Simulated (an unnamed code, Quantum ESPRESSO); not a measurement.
# Mode couplings of OsRu in the Bh ordering in a second program, part 4 of 6

Each step names its level of theory.

So far, highest frequency, solved or plainly interpolated (cm⁻¹): step 4 (phonons and couplings with ph.x: Gaussian smearing of 0.2 eV) 257. The relaxed cell has a = 2.708, c = 4.283 Å (conventional setting).

The structure was built from a prototype and need not be the compound's stable phase.

**6. Second program, linear response: Gaussian smearing of 0.2 eV**

Level of this step: DFT PBEsol, scalar-relativistic, plane waves, GBRV ultrasoft pseudopotentials (Quantum ESPRESSO).

ph.x gives each mode's frequency and linewidth; λ of a mode follows from Gaussian double-delta sums over the k mesh, here at four widths.

Input file ph.in:

```
phonons and couplings
&INPUTPH
  prefix          = 'x'
  outdir          = './tmp'
  tr2_ph          = 1.0d-15
  fildyn          = 'x.dyn'
  fildvscf        = 'dvscf'
  ldisp           = .true.
  nq1             = 2
  nq2             = 2
  nq3             = 2
  electron_phonon = 'simple'
  el_ph_ngauss    = 0
  el_ph_sigma     = 0.00734986
  el_ph_nsigma    = 4
  alpha_mix(1)    = 0.5
  amass(1)        = 190.23
  amass(2)        = 101.07
/
```

On the command line:

```
> OMP_NUM_THREADS=1 mpirun -n 4 ph.x -nk 4 -in ph.in > ph.x.log
```

The program printed:

```text
[banner, memory and clock lines left out]
Program PHONON v.7.5

     ./tmp/x.save/

     IMPORTANT: XC functional enforced from input :
     Exchange-correlation= PBESOL
                           (   1   4  10   8   0   0   0)
     Any further DFT definition will be discarded
     Please, verify this is what you really want

     G-vector sticks info

     Check: negative core charge=   -0.000001

     negative rho (up, down):  2.016E-01 0.000E+00
     Reading collected, re-writing distributed wavefunctions in ./tmp/

     Dynamical matrices for ( 2, 2, 2)  uniform grid of q-points
     (   4 q-points):
       N         xq(1)         xq(2)         xq(3)
       1   0.000000000   0.000000000   0.000000000
       2   0.000000000   0.000000000  -0.316225311
       3   0.000000619  -0.577350269   0.000000000
       4   0.000000619  -0.577350269  -0.316225311

     Number and degeneracy of irreps per q-point
       N         xq(1)         xq(2)         xq(3)   N irreps
Eigenvectors exchange needed    1    3
Eigenvectors exchange needed    3    4
       1   0.000000000   0.000000000   0.000000000       4
        2   2   1   1
       2   0.000000000   0.000000000  -0.316225311       4
        1   1   2   2
       3   0.000000619  -0.577350269   0.000000000       6
     No degeneracy
       4   0.000000619  -0.577350269  -0.316225311       6
     No degeneracy

     Saving dvscf to file. Distribute only q points, not irreducible representations.

     Calculation of q =    0.0000000   0.0000000   0.0000000

     phonons and couplings

     bravais-lattice index     =            0
     lattice parameter (alat)  =       5.1183  a.u.
     unit-cell volume          =     183.6025 (a.u.)^3
     number of atoms/cell      =            2
     number of atomic types    =            2
     kinetic-energy cut-off    =      35.0000  Ry
     charge density cut-off    =     280.0000  Ry
     convergence threshold     =      1.0E-15
     beta                      =       0.5000
     number of iterations used =            4
     Exchange-correlation= PBESOL
                           (   1   4  10   8   0   0   0)

     celldm(1)=    5.11829  celldm(2)=    0.00000  celldm(3)=    0.00000
     celldm(4)=    0.00000  celldm(5)=    0.00000  celldm(6)=    0.00000

     crystal axes: (cart. coord. in units of alat)
               a(1) = (  1.0000  0.0000  0.0000 )
               a(2) = ( -0.5000  0.8660  0.0000 )
               a(3) = (  0.0000  0.0000  1.5812 )

     reciprocal axes: (cart. coord. in units 2 pi/alat)
               b(1) = (  1.0000  0.5774 -0.0000 )
               b(2) = ( -0.0000  1.1547  0.0000 )
               b(3) = (  0.0000 -0.0000  0.6325 )

     Atoms inside the unit cell:

     Cartesian axes

     site n.  atom      mass           positions (alat units)
        1  Os    190.2300   tau(    1) = (   -0.00000    0.57735    0.39529  )
        2  Ru    101.0700   tau(    2) = (    0.50000    0.28868    1.18586  )

     Computing dynamical matrix for
                    q = (   0.0000000   0.0000000   0.0000000 )

      7 Sym.Ops. (with q -> -q+G )

     G cutoff =  185.8010  (  14581 G-vectors)     FFT grid: ( 27, 27, 48)
     G cutoff =   92.9005  (   5131 G-vectors)  smooth grid: ( 20, 20, 32)

     number of k points=    48  Gaussian smearing, width (Ry)=  0.0147

     PseudoPot. # 1 for Os read from file:
     ./pseudo/Os.upf
     Pseudo is Ultrasoft + core correction, Zval = 16.0
     Using radial grid of  983 points,  8 beta functions with:
                l(1) =   0
                l(2) =   0
                l(3) =   1
                l(4) =   1
                l(5) =   2
                l(6) =   2
                l(7) =   3
                l(8) =   3
     Q(r) pseudized with  8 coefficients,  rinner =    1.150   1.150   1.150
                                                       1.150   1.150   1.150
                                                       1.150

     PseudoPot. # 2 for Ru read from file:
     ./pseudo/Ru.upf
     Pseudo is Ultrasoft + core correction, Zval = 16.0
     Using radial grid of  967 points,  6 beta functions with:
                l(1) =   0
                l(2) =   0
                l(3) =   1
                l(4) =   1
                l(5) =   2
                l(6) =   2
     Q(r) pseudized with  8 coefficients,  rinner =    1.300   1.300   1.300
                                                       1.300   1.300

     Mode symmetry, C_3h (-6)   point group:

     Atomic displacements:
     There are    4 irreducible representations

     Representation     1      2 modes -  To be done

     Representation     2      2 modes -  To be done

     Representation     3      1 modes -  To be done

     Representation     4      1 modes -  To be done

     Alpha used in Ewald sum =   2.6000

     negative rho (up, down):  2.016E-01 0.000E+00

     Representation #   1 modes #   1   2

     Self-consistent Calculation

     Pert. #  1: Fermi energy shift (Ry) =     5.7824E-19    -1.8808E-37
     Pert. #  2: Fermi energy shift (Ry) =     2.8912E-19    -6.2693E-38

      thresh= 1.000E-02 alpha_mix =  0.500 |ddv_scf|^2 =  9.657E-06

     Pert. #  1: Fermi energy shift (Ry) =    -1.0842E-19     1.4694E-39
     Pert. #  2: Fermi energy shift (Ry) =    -1.2649E-19     4.8979E-40

      thresh= 3.108E-04 alpha_mix =  0.500 |ddv_scf|^2 =  2.601E-07

     Pert. #  1: Fermi energy shift (Ry) =    -2.8912E-19     1.4694E-39
     Pert. #  2: Fermi energy shift (Ry) =    -1.8070E-20     4.8979E-40

      thresh= 5.100E-05 alpha_mix =  0.500 |ddv_scf|^2 =  5.189E-09

     Pert. #  1: Fermi energy shift (Ry) =    -2.8912E-19     9.1835E-41
     Pert. #  2: Fermi energy shift (Ry) =    -3.2526E-19     3.0612E-41

      thresh= 7.203E-06 alpha_mix =  0.500 |ddv_scf|^2 =  1.078E-10

     Pert. #  1: Fermi energy shift (Ry) =    -3.0719E-19    -1.5306E-41
     Pert. #  2: Fermi energy shift (Ry) =     5.4210E-20    -7.6530E-42

      thresh= 1.038E-06 alpha_mix =  0.500 |ddv_scf|^2 =  3.890E-12

     Pert. #  1: Fermi energy shift (Ry) =    -2.8912E-19     5.7397E-42
     Pert. #  2: Fermi energy shift (Ry) =    -9.0350E-20     1.9132E-42

      thresh= 1.972E-07 alpha_mix =  0.500 |ddv_scf|^2 =  4.053E-14

     Pert. #  1: Fermi energy shift (Ry) =    -4.5175E-19     0.0000E+00
     Pert. #  2: Fermi energy shift (Ry) =    -1.9877E-19     0.0000E+00

      thresh= 2.013E-08 alpha_mix =  0.500 |ddv_scf|^2 =  4.492E-15

     Pert. #  1: Fermi energy shift (Ry) =    -2.8912E-19     0.0000E+00
     Pert. #  2: Fermi energy shift (Ry) =    -9.0350E-20     0.0000E+00

      thresh= 6.702E-09 alpha_mix =  0.500 |ddv_scf|^2 =  1.046E-16

     End of self-consistent calculation

[...]
atomic species   valence    mass     pseudopotential
     Os               16.00   190.23000     Os( 1.00)
     Ru               16.00   101.07000     Ru( 1.00)

      6 Sym. Ops. (no inversion) found

   Cartesian axes

     site n.     atom                  positions (alat units)
         1        Os     tau(   1) = (  -0.0000006   0.5773503   0.3952878  )
         2        Ru     tau(   2) = (   0.4999997   0.2886757   1.1858633  )

     number of k points=   272  Gaussian smearing, width (Ry)=  0.0147

     Number of k-points >= 100: set verbosity='high' to print them.

     Dense  grid:    14581 G-vectors     FFT dimensions: (  27,  27,  48)

     Smooth grid:     5131 G-vectors     FFT dimensions: (  20,  20,  32)

     Check: negative core charge=   -0.000001

     The potential is recalculated from file :
     ./tmp/_ph0/x.q_4/x.save/charge-density

     negative rho (up, down):  2.016E-01 0.000E+00
     Starting wfcs are   26 atomic wfcs

     Band Structure Calculation
     Davidson diagonalization with overlap

     ethr =  3.13E-11,  avg # of iterations = 12.1

     End of band structure calculation

     Number of k-points >= 100: set verbosity='high' to print the bands.

     the Fermi energy is    25.2392 ev

     Writing config to output data dir ./tmp/_ph0/x.q_4/x.save/ :
     XML data file

     phonons and couplings

     bravais-lattice index     =            0
     lattice parameter (alat)  =       5.1183  a.u.
     unit-cell volume          =     183.6025 (a.u.)^3
     number of atoms/cell      =            2
     number of atomic types    =            2
     kinetic-energy cut-off    =      35.0000  Ry
     charge density cut-off    =     280.0000  Ry
     convergence threshold     =      1.0E-15
     beta                      =       0.5000
     number of iterations used =            4
     Exchange-correlation= PBESOL
                           (   1   4  10   8   0   0   0)

     celldm(1)=    5.11829  celldm(2)=    0.00000  celldm(3)=    0.00000
     celldm(4)=    0.00000  celldm(5)=    0.00000  celldm(6)=    0.00000

     crystal axes: (cart. coord. in units of alat)
               a(1) = (  1.0000  0.0000  0.0000 )
               a(2) = ( -0.5000  0.8660  0.0000 )
               a(3) = (  0.0000  0.0000  1.5812 )

     reciprocal axes: (cart. coord. in units 2 pi/alat)
               b(1) = (  1.0000  0.5774 -0.0000 )
               b(2) = ( -0.0000  1.1547  0.0000 )
               b(3) = (  0.0000 -0.0000  0.6325 )

     Atoms inside the unit cell:

     Cartesian axes

     site n.  atom      mass           positions (alat units)
        1  Os    190.2300   tau(    1) = (   -0.00000    0.57735    0.39529  )
        2  Ru    101.0700   tau(    2) = (    0.50000    0.28868    1.18586  )

     Computing dynamical matrix for
                    q = (   0.0000006  -0.5773503  -0.3162253 )

      3 Sym.Ops. (with q -> -q+G )

     G cutoff =  185.8010  (  14581 G-vectors)     FFT grid: ( 27, 27, 48)
     G cutoff =   92.9005  (   5131 G-vectors)  smooth grid: ( 20, 20, 32)

     number of k points=   272  Gaussian smearing, width (Ry)=  0.0147

     PseudoPot. # 1 for Os read from file:
     ./pseudo/Os.upf
     Pseudo is Ultrasoft + core correction, Zval = 16.0
     Using radial grid of  983 points,  8 beta functions with:
[...]
l(7) =   3
                l(8) =   3
     Q(r) pseudized with  8 coefficients,  rinner =    1.150   1.150   1.150
                                                       1.150   1.150   1.150
                                                       1.150

     PseudoPot. # 2 for Ru read from file:
     ./pseudo/Ru.upf
     Pseudo is Ultrasoft + core correction, Zval = 16.0
     Using radial grid of  967 points,  6 beta functions with:
                l(1) =   0
                l(2) =   0
                l(3) =   1
                l(4) =   1
                l(5) =   2
                l(6) =   2
     Q(r) pseudized with  8 coefficients,  rinner =    1.300   1.300   1.300
                                                       1.300   1.300

     Atomic displacements:
     There are    6 irreducible representations

     Representation     1      1 modes -  To be done

     Representation     2      1 modes -  To be done

     Representation     3      1 modes -  To be done

     Representation     4      1 modes -  To be done

     Representation     5      1 modes -  To be done

     Representation     6      1 modes -  To be done

     Alpha used in Ewald sum =   2.6000

     negative rho (up, down):  2.016E-01 0.000E+00

     Representation #   1 mode #   1

     Self-consistent Calculation

[...]
End of self-consistent calculation

     Convergence has been achieved

     Representation #   2 mode #   2

     Self-consistent Calculation

[...]
End of self-consistent calculation

     Convergence has been achieved

     Representation #   3 mode #   3

     Self-consistent Calculation

[...]
End of self-consistent calculation

     Convergence has been achieved

     Representation #   4 mode #   4

     Self-consistent Calculation

[...]
End of self-consistent calculation

     Convergence has been achieved

     Representation #   5 mode #   5

     Self-consistent Calculation

[...]
End of self-consistent calculation

     Convergence has been achieved

     Representation #   6 mode #   6

     Self-consistent Calculation

[...]
thresh= 3.690E-04 alpha_mix =  0.500 |ddv_scf|^2 =  5.798E-06

      thresh= 2.408E-04 alpha_mix =  0.500 |ddv_scf|^2 =  5.606E-08

      thresh= 2.368E-05 alpha_mix =  0.500 |ddv_scf|^2 =  5.599E-09

      thresh= 7.483E-06 alpha_mix =  0.500 |ddv_scf|^2 =  1.578E-11

      thresh= 3.972E-07 alpha_mix =  0.500 |ddv_scf|^2 =  3.708E-13

      thresh= 6.089E-08 alpha_mix =  0.500 |ddv_scf|^2 =  1.781E-14

      thresh= 1.335E-08 alpha_mix =  0.500 |ddv_scf|^2 =  4.645E-15

      thresh= 6.815E-09 alpha_mix =  0.500 |ddv_scf|^2 =  3.566E-16

     End of self-consistent calculation

     Convergence has been achieved

     Number of q in the star =    3
     List of q in the star:
          1   0.000000619  -0.577350269  -0.316225311
          2  -0.500000310   0.288674598  -0.316225311
          3   0.499999690   0.288675671  -0.316225311

     Diagonalizing the dynamical matrix

     q = (    0.000000619  -0.577350269  -0.316225311 )

 **************************************************************************
     freq (    1) =       4.317819 [THz] =     144.026941 [cm-1]
     freq (    2) =       4.324900 [THz] =     144.263121 [cm-1]
     freq (    3) =       4.418345 [THz] =     147.380120 [cm-1]
     freq (    4) =       6.135905 [THz] =     204.671776 [cm-1]
     freq (    5) =       7.671490 [THz] =     255.893354 [cm-1]
     freq (    6) =       7.729836 [THz] =     257.839583 [cm-1]
 **************************************************************************

     Gaussian Broadening:   0.007 Ry, ngauss=   0
     DOS = 12.723190 states/spin/Ry/Unit Cell at Ef= 25.255237 eV
     double delta at Ef =  0.304062
[...]
Gaussian Broadening:   0.015 Ry, ngauss=   0
     DOS =  8.975050 states/spin/Ry/Unit Cell at Ef= 25.239243 eV
     double delta at Ef = 35.233778
[...]
Gaussian Broadening:   0.022 Ry, ngauss=   0
     DOS =  9.233745 states/spin/Ry/Unit Cell at Ef= 25.248831 eV
     double delta at Ef = 87.505148
[...]
lambda(    5)=  0.0200   gamma=   10.39 GHz
     lambda(    6)=  0.0475   gamma=   25.00 GHz

     Gaussian Broadening:   0.029 Ry, ngauss=   0
     DOS =  9.362923 states/spin/Ry/Unit Cell at Ef= 25.267564 eV
     double delta at Ef =114.421462
     lambda(    1)=  0.0536   gamma=    8.93 GHz
     lambda(    2)=  0.0865   gamma=   14.46 GHz
     lambda(    3)=  0.1576   gamma=   27.51 GHz
     lambda(    4)=  0.0609   gamma=   20.51 GHz
     lambda(    5)=  0.0297   gamma=   15.64 GHz
     lambda(    6)=  0.0596   gamma=   31.85 GHz
```

This step gave:

| Item | Value |
| --- | --- |
| highest frequency, solved or plainly interpolated | 257.8 cm⁻¹ |
| omega log against width | 20.71, 20.48, 20.48, 20.55 meV, at widths 0.1 to 0.4 eV |

As ph.x prints them, no sum rule imposed; at the zone centre the sum is no linewidth. Double-delta sums:

```
q1    q2    q3  star  mode  omega (meV)  lambda_q, sigma 0.1 eV  lambda_q, sigma 0.2 eV  lambda_q, sigma 0.3 eV  lambda_q, sigma 0.4 eV  half width at sigma 0.2 (meV)
 0     0     0     1     1      -0.4756                       0                       0                       0                       0                              0
 0     0     0     1     2      -0.4756                       0                       0                       0                       0                              0
 0     0     0     1     3      -0.4591                       0                       0                       0                       0                              0
 0     0     0     1     4        22.48                  0.2908                  0.2554                  0.1958                  0.1566                         0.2676
 0     0     0     1     5        22.48                  0.2908                  0.2554                  0.1958                  0.1566                         0.2676
 0     0     0     1     6         31.2                  0.0862                  0.0434                  0.0301                  0.0268                        0.08759
 0     0  -0.5     1     1        13.16                       0                  0.0117                  0.0294                  0.0386                       0.004218
 0     0  -0.5     1     2        13.16                       0                  0.0117                  0.0294                  0.0386                       0.004218
 0     0  -0.5     1     3        18.08                       0                  0.0139                  0.0369                  0.0482                       0.009429
 0     0  -0.5     1     4        18.08                       0                  0.0139                  0.0369                  0.0482                       0.009429
 0     0  -0.5     1     5        21.22                       0                  0.0011                  0.0051                  0.0128                       0.001075
 0     0  -0.5     1     6        28.64                       0                  0.0017                  0.0064                  0.0122                       0.002854
 0  -0.5     0     3     1        15.14                  0.0607                  0.0384                  0.0701                   0.095                        0.01828
 0  -0.5     0     3     2         16.4                   1.052                  0.6276                  0.4322                  0.3343                         0.3498
 0  -0.5     0     3     3        20.79                  0.5807                   0.346                  0.2988                  0.2748                         0.3098
 0  -0.5     0     3     4        23.55                  0.7168                   0.412                  0.2753                  0.2075                         0.4736
 0  -0.5     0     3     5        25.65                  0.0897                  0.0615                  0.0837                   0.089                        0.08383
 0  -0.5     0     3     6        28.83                  0.4544                  0.2292                  0.1706                  0.1583                         0.3946
 0  -0.5  -0.5     3     1        17.86                 1.00e-4                  0.0236                  0.0456                  0.0536                        0.01563
 0  -0.5  -0.5     3     2        17.89                 1.00e-4                  0.0288                  0.0726                  0.0865                        0.01907
 0  -0.5  -0.5     3     3        18.27                 3.00e-4                  0.0816                  0.1509                  0.1576                        0.05649
 0  -0.5  -0.5     3     4        25.38                 1.00e-4                  0.0205                  0.0514                  0.0609                         0.0273
 0  -0.5  -0.5     3     5        31.73                 1.00e-4                  0.0078                    0.02                  0.0297                        0.01634
 0  -0.5  -0.5     3     6        31.97                 2.00e-4                   0.021                  0.0475                  0.0596                        0.04454
```

Mean over the q mesh without its centre; few wavevectors enter, so none of the widths can be taken as converged. Table of coupling constant λ, lambda by Gaussian width:

```
Gaussian width (eV)  coupling constant λ, lambda
              0.100                         1.27
              0.200                        0.821
              0.300                        0.757
              0.400                        0.717
```

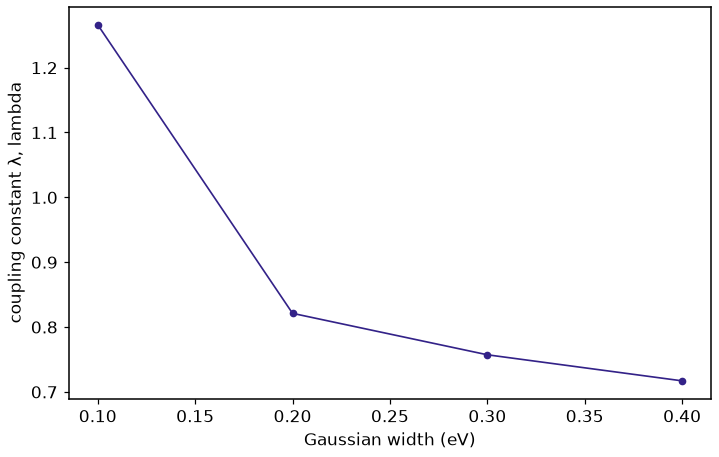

Coupling constant λ, lambda against Gaussian width.

λ runs from 1.27 at 0.1 eV to 0.717 at 0.4 eV.

(Part 4 of 6 ends here.)

[Logs are printed without paths, hosts, clocks, repeated set-up lines and the standing remarks that a program may print on its own settings, such as how far it seeks lower states.]

[Hosts, paths, dates, database ids (printed as entryN), source tags and the programs' standing remarks are cut or masked in the printed files.]
